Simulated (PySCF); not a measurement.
**Excited-state calculation of C₃H₄BNO₂**

System: C₃H₄BNO₂.
Method: TDDFT BHandHLYP/6-31G, vertical, gas phase, core orbitals frozen in the response (PySCF 2.14.0).

The geometry comes from this level: GFN2-xTB. It belongs to a series of runs on one base structure; here: BHandHLYP/6-31G; 6 states; conv 1e-08; guess atom.

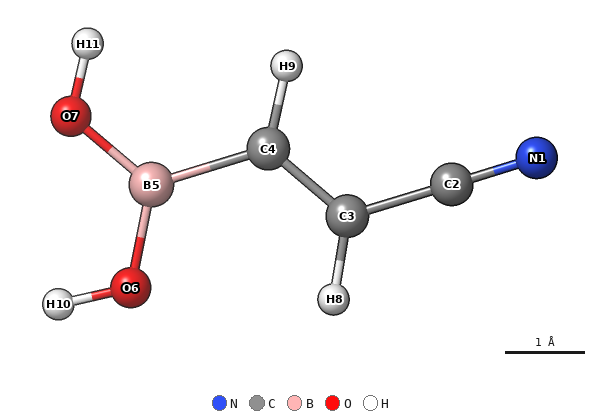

The structure (ball-and-stick view, seen on its broad side; atoms are numbered from 1 in the order of the input). Bond lengths as drawn: B–C 1.58 Å, B–O 1.35 to 1.36 Å, C–C 1.34 to 1.41 Å, C–H 1.08 to 1.09 Å, C–N 1.15 Å and H–O 0.96 Å.

### Input file
```
{"job": {"kind": "uv", "xc": "BHandHLYP", "basis": "6-31G", "nstates": 6, "ntriplets": 5, "tda": false, "scf": {"conv": 1e-08, "guess": "atom"}}, "charge": 0, "multiplicity": 1}
N      3.743569     0.126080    -0.106704
C      2.634185    -0.117495     0.057073
C      1.271085    -0.407360     0.253990
C      0.285578     0.355118    -0.233800
B     -1.241337     0.025174    -0.011072
O     -1.561746    -1.073596     0.699326
O     -2.244053     0.798662    -0.503892
H      1.049467    -1.295673     0.830169
H      0.563873     1.234458    -0.806756
H     -2.503985    -1.215633     0.798901
H     -1.991212     1.572937    -1.003197
```

The first line tells a small driver script what to run in PySCF; the rest is the geometry in Å.

Hardware: 1 CPU thread, shared host.

Launched with:
```bash
OMP_NUM_THREADS=1 python <driver script> task.json out
```

### The program's output
```
final grid: 99728 points
cycle   1  E = -346.2833620714  dE =  2.093e+00  |g| = 1.101e+00  |ddm| = 3.636e+00
cycle   2  E = -346.2021590442  dE =  8.120e-02  |g| = 1.293e+00  |ddm| = 2.090e+00
cycle   3  E = -346.5270158224  dE = -3.249e-01  |g| = 2.476e-01  |ddm| = 1.304e+00
cycle   4  E = -346.5405039232  dE = -1.349e-02  |g| = 7.932e-02  |ddm| = 2.523e-01
cycle   5  E = -346.5417500551  dE = -1.246e-03  |g| = 1.620e-02  |ddm| = 7.911e-02
cycle   6  E = -346.5418157331  dE = -6.568e-05  |g| = 3.799e-03  |ddm| = 2.024e-02
cycle   7  E = -346.5418190482  dE = -3.315e-06  |g| = 1.369e-03  |ddm| = 5.062e-03
cycle   8  E = -346.5418194983  dE = -4.501e-07  |g| = 4.797e-04  |ddm| = 1.925e-03
cycle   9  E = -346.5418195597  dE = -6.138e-08  |g| = 6.898e-05  |ddm| = 5.708e-04
cycle  10  E = -346.5418195609  dE = -1.185e-09  |g| = 1.725e-05  |ddm| = 1.177e-04
converged SCF energy = -346.5418195609

Static polarisability (au): isotropic 48.278, principal 20.304 44.238 80.291

Singlet excitations
state   eV       nm        f      main configurations
  1   6.1900    200.3   0.47032   H->L 0.92
  2   6.3531    195.2   0.00010   H-1->L 0.91
  3   7.0721    175.3   0.00793   H-3->L 0.92
  4   7.4808    165.7   0.00000   H->L+1 0.58, H->L+2 0.22, H-5->L+1 0.08
  5   8.0563    153.9   0.02789   H-2->L 0.84, H-5->L 0.08
  6   8.2542    150.2   0.01542   H-4->L 0.90

Triplet excitations (Tamm-Dancoff, eV): 3.3455 5.9722 6.2356 6.4671 6.8874
```

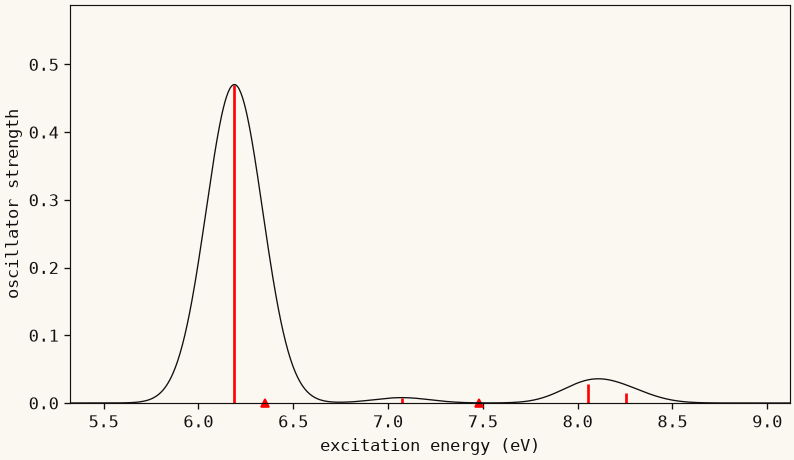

Computed excitations as sticks (degenerate states added up, dark ones marked on the axis), with a Gaussian envelope of 0.35 eV full width at half maximum, scaled to the tallest. Of the 6 states the lowest lies at 6.19 eV (f = 0.470); the strongest line is at 6.19 eV, or 200 nm (f = 0.470).

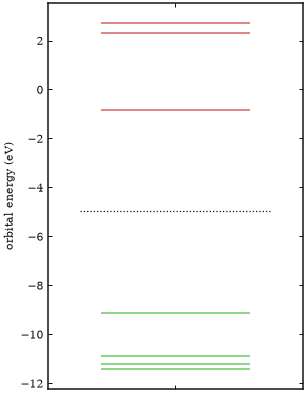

Orbital energies near the frontier; the dotted line parts filled from empty levels, and levels within 0.02 eV of each other stand side by side. Highest filled −9.12 eV, lowest empty −0.82 eV, 8.30 eV apart.

### Summary

| quantity | value |
| --- | --- |
| outcome | converged |
| total energy | −346.541820 hartree |
| HOMO | −9.12 eV |
| LUMO | −0.82 eV |
| dipole moment | 4.29 D |
| mean polarisability | 48.28 a.u. |
| lowest singlet excitation | 6.19 eV |
| wall time | 7.9 s |
| peak memory | 0.43 GiB |

### Remarks

Settings chosen away from the usual ones: BHandHLYP/6-31G; 6 states; conv 1e-08; guess atom.

Hardware used: one thread of Intel Xeon at 2.6 GHz. The machine was shared with other jobs.
